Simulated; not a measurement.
# Calculations on BSiNH₇F

## 1. Relaxation

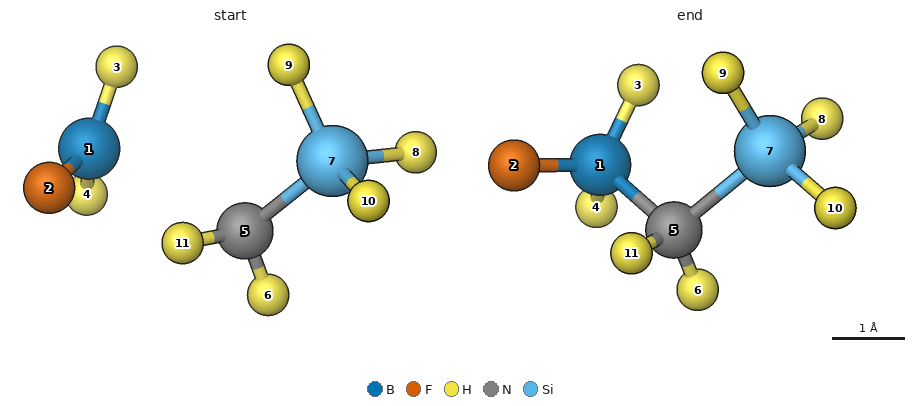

The structure of BSiNH7F before (left) and after (right) a relaxation, at one scale.

Style: ball-and-stick. Shown at a tilt.

The run was meant to prepare an end point of a later path (reaction) calculation, from a guessed geometry; whether the relaxed structure still is that end point isn't judged here.

The calculation used RKS PBE-D4/cc-pVDZ.

The input:
```yaml
crystal:
  periodic: [false, false, false]
  atoms:
    - { symbol: B, position_ang: [0.088817, 0.339201, -0.347369] }
    - { symbol: F, position_ang: [-0.64428, 0.836928, 0.661736] }
    - { symbol: H, position_ang: [1.298997, 0.437212, -0.259628] }
    - { symbol: H, position_ang: [-0.512079, -0.053174, -1.33111] }
    - { symbol: "N", position_ang: [-0.159411, -1.879134, 1.235395] }
    - { symbol: H, position_ang: [-0.863838, -2.580411, 0.973085] }
    - { symbol: Si, position_ang: [1.209597, -2.481522, 2.198461] }
    - { symbol: H, position_ang: [1.775753, -3.666951, 1.457047] }
    - { symbol: H, position_ang: [2.224138, -1.370114, 2.275855] }
    - { symbol: H, position_ang: [0.870965, -2.921499, 3.612007] }
    - { symbol: H, position_ang: [-0.655358, -1.051434, 1.632121] }
basis:
  gaussian: { orbitals: cc-pVDZ }
hamiltonian:
  xc: pbe
  dispersion: d4
relax:
  f_tol: 0.03
  max_steps: 50
output:
  orbitals: {}
```

Command:
```bash
dft run input.yaml --threads 2 --pin off --max-ram 3072MiB --backend cpu --events-out ev --progress --plain --runs-dir out
```

What changed between the two?

Answer. The largest move after the best rigid fit is that of H8, 1.00 Å. Largest moves by element: H 1.00 Å, B 0.80 Å, N 0.44 Å, Si 0.39 Å, F 0.33 Å. Near-neighbour distances that change, for instance: B1–Si7 3.962 → 2.847 Å, B1–N5 2.736 → 1.689 Å, B1–F2 1.343 → 1.417 Å, N5–Si7 1.779 → 1.838 Å. New bonds form, among them: B1–N5 (2.74 → 1.69 Å). Among the angles between lasting bonds that change: H3–B1–H4 125.1° → 114.9°, N5–Si7–H10 115.5° → 108.1°, F2–B1–H3 117.3° → 113.1°. The energy falls by 17.4 kcal/mol in 11 geometry steps. Largest force component: 0.68 eV/Å at the start, 0.023 eV/Å at the end.

## 2. Relaxation

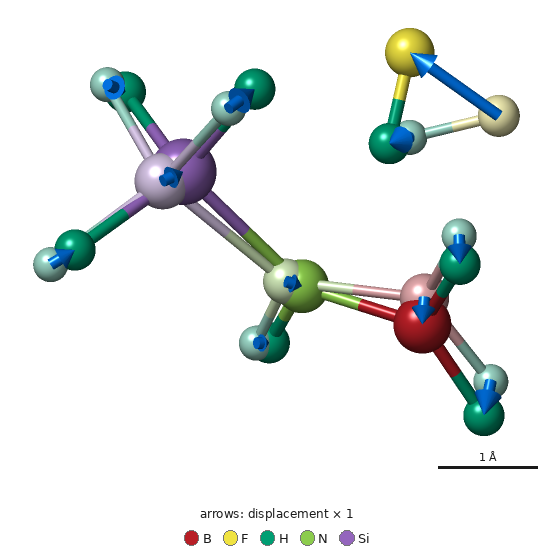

A relaxation of BSiNH7F. The starting structure is drawn faded, the final one solid; blue arrows show the displacements, at their true length. The two geometries are superimposed by the best rigid fit.

Style: ball-and-stick. Shown at a tilt.

The run was meant to prepare an end point of a later path (reaction) calculation, from a guessed geometry; whether the relaxed structure still is that end point isn't judged here.

The calculation used an electronic-structure code, RKS PBE-D4/cc-pVDZ. Settings: no spin polarisation; force threshold 0.03 eV/Å; at most 50 steps.

What happened in the run?

After 12 accepted moves (14 points after the start) the energy has fallen by 3.68 kcal/mol. The largest force component goes from 1.6 to 0.014 eV/Å. The line search rejected the trial steps at points 2, 10 of the run, counted from 0. The atom that moves furthest after the best rigid fit is the F atom (1.12 Å). Largest moves by element: F 1.12 Å, H 0.42 Å, B 0.28 Å, Si 0.27 Å, N 0.18 Å. Near-neighbour distances that change, for instance: B–N 1.489 → 1.419 Å, N–Si 1.787 → 1.813 Å, F–H 0.934 → 0.952 Å, H–Si 1.512 → 1.503 Å. Among the angles between lasting bonds that change: H–Si–H 110.2° → 112.8°, N–Si–H 110.6° → 108.3°.

Limits of the set-up: the start holds two separate molecules, 2.3 Å apart at their closest, whose relative position is a soft coordinate.

## 3. Path

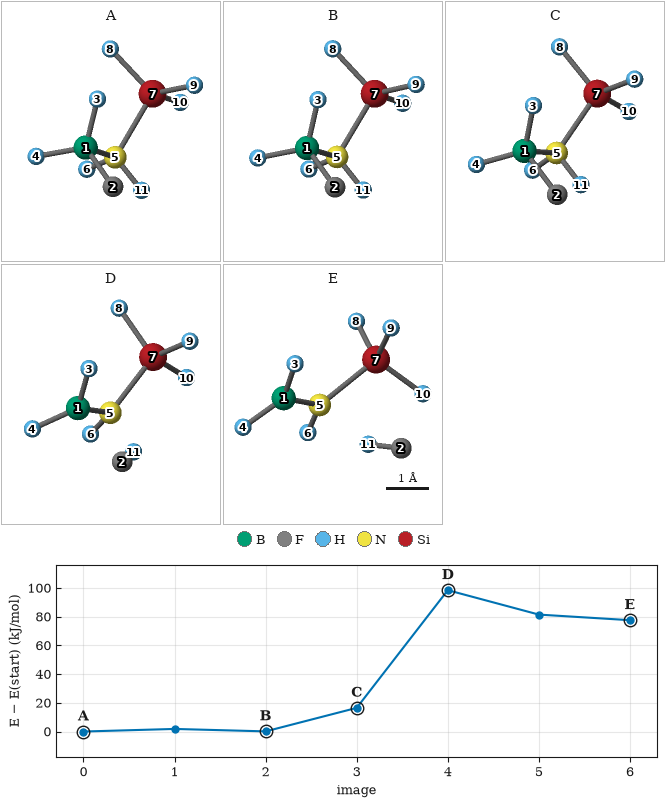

A search for the minimum-energy path of BSiNH$_{7}$F by the nudged elastic band. Images are numbered from 0 (start) to 6 (end). Frames A to E are images 0, 2, 3, 4, 6. A ball-and-stick model, seen from a free direction.

The calculation used RKS PBE-D4/cc-pVDZ. Settings: 5 movable images; climbing image; force threshold 0.05 eV/Å; iteration limit 60; starting path through a guess of the saddle point.

Read off the barrier and say what moves.

Forward barrier 98.4 kJ/mol, backward barrier 20.9 kJ/mol, with image 4 at the top; the reaction energy is +77.5 kJ/mol. The path has more than one stage, and so few images may leave a stage unresolved. Breaking: B1–F2 (1.42 → 1.82 at the top → 3.14 Å), N5–H11 (1.03 → 1.46 at the top → 1.88 Å). Forming: F2–H11 (2.29 → 1.07 at the top → 0.95 Å). The band converged in 15 iterations. The largest component of the band force went from 7.2 to 0.042 eV/Å. The climbing image converged on the top of the path. Its vibrational analysis gives one imaginary mode (468i cm⁻¹), as a transition state must have.

Wall time of the runs: PBE-D4/cc-pVDZ relaxation (2 runs, 11 atoms), 21 to 26 s each; PBE-D4/cc-pVDZ vibrational analysis, 57 s; PBE-D4/cc-pVDZ path search (11 atoms), 1.9 min. They ran on 2 threads of Arm Neoverse V2. The times give a sense of scale, and aren't a controlled comparison. The hosts were shared with other jobs. The program was a development build.
